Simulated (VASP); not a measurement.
# HfN (Fm-3m) under a change of volume

How do stress and energy of HfN follow a change of volume?

Main program and level: VASP 6.6.1; PBEsol; plane waves and PAW (Hf_sv_GW, N); cell typed or built by script, in the first sound run; inputs show where later runs differ.

## (1) Starting point

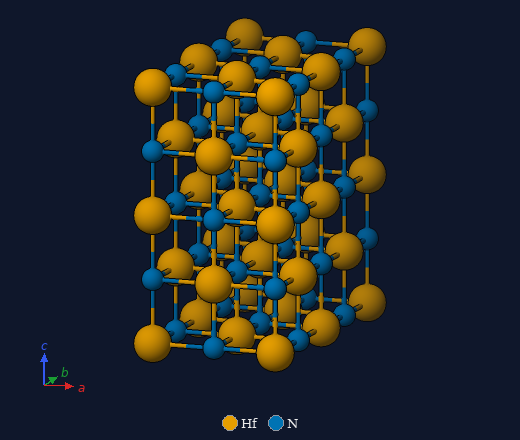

Start, viewed slightly off an axis; hafnium orange, nitrogen blue. 1×2×2 cells are drawn. This picture shows the conventional cell, with its axes. Some periodic images of atoms are drawn too.

As a file:

```
Hf N
1.0
     0.00000    2.26000    2.26000
     2.26000    0.00000    2.26000
     2.26000    2.26000    0.00000
Hf N
1 1
Direct
  0.00000 0.00000 0.00000
  0.50000 0.50000 0.50000
```

## (2) Relax the crystal, PBEsol

The series starts from the cell that this level prefers, so that zero strain is near zero stress.

This step took 2 runs in a row; the last is shown.

Level: PBEsol; plane waves and PAW (Hf_sv_GW, N); cell typed or built by script.

Contents of INCAR:

```
SYSTEM = HfN
PREC = Accurate
ENCUT = 600
EDIFF = 1E-07
NELM = 120
ISMEAR = 1
SIGMA = 0.15
LREAL = .FALSE.
ALGO = Normal
GGA = PS
NBANDS = 14
LASPH = .TRUE.
LORBIT = 11
LWAVE = .FALSE.
LCHARG = .FALSE.
KPAR = 8
IBRION = 2
NSW = 40
ISIF = 3
EDIFFG = -0.005
POTIM = 0.4
```

Contents of POSCAR:

```
HfN
1.0
    0.0000000000      2.2511337664      2.2511337664
    2.2511337664      0.0000000000      2.2511337664
    2.2511337664      2.2511337664      0.0000000000
Hf N
1 1
Direct
    0.0000000000      0.0000000000      0.0000000000
    0.5000000000      0.5000000000      0.5000000000
```

Contents of KPOINTS:

```
Automatic mesh
0
Gamma
19 19 19
0 0 0
```

PAW data sets: Hf_sv_GW and N (PBE family, release 64).

Started as:

```
> mpirun -np 8 vasp_std
```

Output:

```text
[banner, memory and clock lines left out]
running    8 mpi-ranks, on    1 nodes
[...]
|                                                                             |
|           W    W    AA    RRRRR   N    N  II  N    N   GGGG   !!!           |
|           W    W   A  A   R    R  NN   N  II  NN   N  G    G  !!!           |
|           W    W  A    A  R    R  N N  N  II  N N  N  G       !!!           |
|           W WW W  AAAAAA  RRRRR   N  N N  II  N  N N  G  GGG   !            |
|           WW  WW  A    A  R   R   N   NN  II  N   NN  G    G                |
|           W    W  A    A  R    R  N    N  II  N    N   GGGG   !!!           |
|                                                                             |
|     For optimal performance we recommend to set                             |
|       NCORE = 2 up to number-of-cores-per-socket                            |
|     NCORE specifies how many cores store one orbital (NPAR=cpu/NCORE).      |
|     This setting can greatly improve the performance of VASP for DFT.       |
[...]
|     You enforced a specific xc type in the INCAR file but a different       |
|     [... a line on the potential file left out ...]
|     I HOPE YOU KNOW WHAT YOU ARE DOING!                                     |
|                                                                             |

 LDA part: xc-table for (Slater+PW92), standard interpolation
 POSCAR, INCAR and KPOINTS ok, starting setup
[...]
entering main loop
       N       E                     dE             d eps       ncg     rms          rms(c)
DAV:   1     0.101925095133E+03    0.10193E+03   -0.10368E+04  6160   0.132E+03
DAV:   2    -0.249554732365E+02   -0.12688E+03   -0.11851E+03  8430   0.320E+02
DAV:   3    -0.295032726024E+02   -0.45478E+01   -0.45111E+01  7480   0.634E+01
DAV:   4    -0.295183506887E+02   -0.15078E-01   -0.15074E-01  7048   0.413E+00
[...]
DAV:  13    -0.257565045960E+02    0.34450E-06   -0.67343E-06  7684   0.218E-02    0.225E-02
DAV:  14    -0.257565037416E+02    0.85441E-06   -0.17187E-06  7276   0.118E-02    0.124E-02
DAV:  15    -0.257565037442E+02   -0.25852E-08   -0.82056E-08  3344   0.260E-03
   1 F= -.25756504E+02 E0= -.25756683E+02  d E =-.257565E+02
[...]
reached required accuracy - stopping structural energy minimisation
```

Elapsed: 22 s, on 8 MPI ranks of AMD EPYC 7R43, shared host; peak memory 1.8 GiB.

Lines that name or quote the potential files are left out of all logs, and their timing lines are given in words.

From OUTCAR (step 2):

```text
  Total       -0.0012374     -0.0012374     -0.0012374     -0.0000000      0.0000000      0.0000000
  in kB       -0.0868950     -0.0868950     -0.0868950     -0.0000000      0.0000000      0.0000000
  external PRESSURE =      -0.0868950 kB  Pullay stress =       0.0000000 kB

 POSITION                                       TOTAL-FORCE (eV/Angst)
 -----------------------------------------------------------------------------------
      0.00000      0.00000      0.00000         0.000000     -0.000000      0.000000
      2.25113      2.25113      2.25113        -0.000000      0.000000     -0.000000
 -----------------------------------------------------------------------------------
    total drift:                                0.000000      0.000000      0.000000

  FREE ENERGIE OF THE ION-ELECTRON SYSTEM (eV)
  ---------------------------------------------------
  free  energy   TOTEN  =       -25.7565037442 eV

  energy  without entropy=      -25.7570402845  energy(sigma->0) =      -25.75668259

 reached required accuracy - stopping structural energy minimisation

[... 3 further parts left out ...]
[key lines of the parts left out:]
E-fermi :  12.1055
```

This run gave:

```
energy(sigma→0) of the program : -25.7567 eV
stress, compression positive   : xx, yy, zz -0.01, -0.01, -0.01 GPa
volume                         : 22.816 Å³
ionic steps                    : 1
```

## (3) Relax at fixed volume, PBEsol

One member in full: the volume is scaled by 0.94, and the cell is held.

Level: PBEsol; plane waves and PAW (Hf_sv_GW, N); cell typed or built by script.

INCAR: that of step 2 with these lines changed.

```diff
@@ -15,7 +15,8 @@
 LCHARG = .FALSE.
-KPAR = 8
+KPAR = 2
 IBRION = 2
 NSW = 40
-ISIF = 3
-EDIFFG = -0.005
+ISIF = 2
+EDIFFG = -0.004
 POTIM = 0.4
+MAXMIX = 40
```

Contents of POSCAR:

```
HfN
1.0
    0.0000000000      2.2051793664      2.2051793664
    2.2051793664      0.0000000000      2.2051793664
    2.2051793664      2.2051793664      0.0000000000
Hf N
1 1
Direct
    0.0000000000      0.0000000000      0.0000000000
    0.5000000000      0.5000000000      0.5000000000
```

KPOINTS is that of step 2.

Started as:

```
> mpirun -np 2 vasp_std
```

Output:

```text
[banner, memory and clock lines left out]
running    2 mpi-ranks, on    1 nodes
[...]
[... a notice as in an earlier step ...]

 LDA part: xc-table for (Slater+PW92), standard interpolation
 POSCAR, INCAR and KPOINTS ok, starting setup
[...]
entering main loop
       N       E                     dE             d eps       ncg     rms          rms(c)
DAV:   1     0.978875725206E+02    0.97888E+02   -0.10443E+04  6168   0.133E+03
DAV:   2    -0.251871781222E+02   -0.12307E+03   -0.11491E+03  8282   0.322E+02
DAV:   3    -0.293798001710E+02   -0.41926E+01   -0.41664E+01  7542   0.619E+01
DAV:   4    -0.293925352157E+02   -0.12735E-01   -0.12732E-01  6874   0.389E+00
[...]
DAV:  13    -0.256703234271E+02    0.79429E-06   -0.57723E-06  7690   0.199E-02    0.236E-02
DAV:  14    -0.256703229019E+02    0.52521E-06   -0.10138E-06  7264   0.935E-03    0.224E-03
DAV:  15    -0.256703228977E+02    0.41318E-08   -0.41513E-08  3272   0.196E-03
   1 F= -.25670323E+02 E0= -.25670477E+02  d E =-.256703E+02
[...]
reached required accuracy - stopping structural energy minimisation
```

The job ended after 66 s (2 MPI ranks; peak memory 0.39 GiB; 1.9 min of CPU time).

OUTCAR, selected parts (step 3):

```text
  Total        2.7761062      2.7761062      2.7761062     -0.0000000      0.0000000     -0.0000000
  in kB      207.3886113    207.3886113    207.3886113     -0.0000000      0.0000000     -0.0000000
  external PRESSURE =     207.3886113 kB  Pullay stress =       0.0000000 kB

 POSITION                                       TOTAL-FORCE (eV/Angst)
 -----------------------------------------------------------------------------------
      0.00000      0.00000      0.00000        -0.000000     -0.000000     -0.000000
      2.20518      2.20518      2.20518         0.000000      0.000000      0.000000
 -----------------------------------------------------------------------------------
    total drift:                                0.000000      0.000000      0.000000

  FREE ENERGIE OF THE ION-ELECTRON SYSTEM (eV)
  ---------------------------------------------------
  free  energy   TOTEN  =       -25.6703228977 eV

  energy  without entropy=      -25.6707861740  energy(sigma->0) =      -25.67047732

[... 2 parts as in an earlier step ...]

[... 2 further parts left out ...]
[key lines of the parts left out:]
E-fermi :  12.9103
```

Read from the output:

```
energy(sigma→0) of the program : -25.6705 eV
stress, compression positive   : xx, yy, zz 20.74, 20.74, 20.74 GPa
ionic steps                    : 1
```

## (4) The whole series

The other members went through these steps as far as the tables show, with the same cutoff and, step by step, the same mesh; 9 runs are not shown. The session took 0.51 core hours (wall time by ranks) on a shared machine.

```
volume over the relaxed volume  volume (Å³/atom)  pressure (GPa)  energy above the unstrained row (meV/atom)
                         0.940            10.723          20.739                                      43.103
                         0.960            10.951          13.067                                      18.721
                         0.980            11.180           6.178                                       4.716
                         0.990            11.294           3.001                                       1.252
                             1            11.408          -0.009                                       0.000
                         1.010            11.522          -2.862                                       0.832
                         1.020            11.636          -5.566                                       3.645
                         1.040            11.864               ?                                           ?
                         1.060            12.092         -15.043                                      32.696
```

## (5) Stress from the known rows

A least-squares cubic through the 8 rows shown, with u the logarithm of the volume ratio: pressure = − 688.3 u³ + 641.0 u² − 293.0 u − 0.009074 (GPa), r.m.s. residual 2.3e-4 GPa.

At u = 0.03922 this predicts -10.557 GPa.

## (6) Checking the prediction

The calculation gives -10.559 GPa, so the prediction is 0.002 GPa too high.

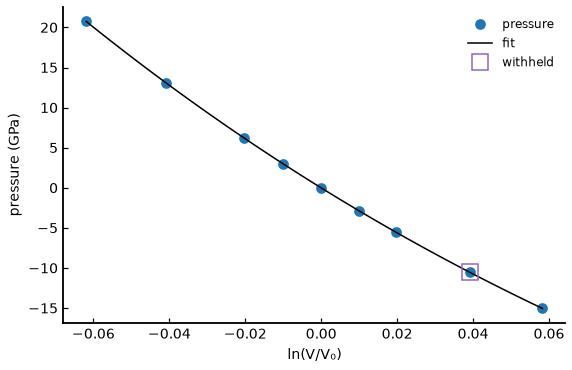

The rows, the fit and the withheld row.

A cubic of the pressure in ln(V/V₀) through all rows has the slope −B at V₀: B = 293 GPa, and its curvature gives B′ = 4.4.

## (7) What came out

```yaml
error_of_the_predicted_pressure: 0.002 GPa
bulk_modulus: 293 GPa
```

In words: The slope of the energy gives 0.27 GPa at the relaxed volume where the pressure column has -0.01 GPa, a mark of the finite basis or of the smearing. These are static values: temperature and zero-point motion are left out. In a metal the slopes also depend on mesh and smearing, which were held through the series.

[Lines on the potential files, build, host, timing and source positions are cut from VASP's logs without a mark.]

[Logs are printed without paths, hosts, clocks, repeated set-up lines and the standing remarks that a program may print on its own settings, such as how far it seeks lower states.]

[Hosts, paths, dates, database ids (printed as entryN), source tags and the programs' standing remarks are cut or masked in the printed files.]

[In band tables of VASP the shares of atoms and orbitals are scaled to a sum of 1 inside the atoms' spheres.]
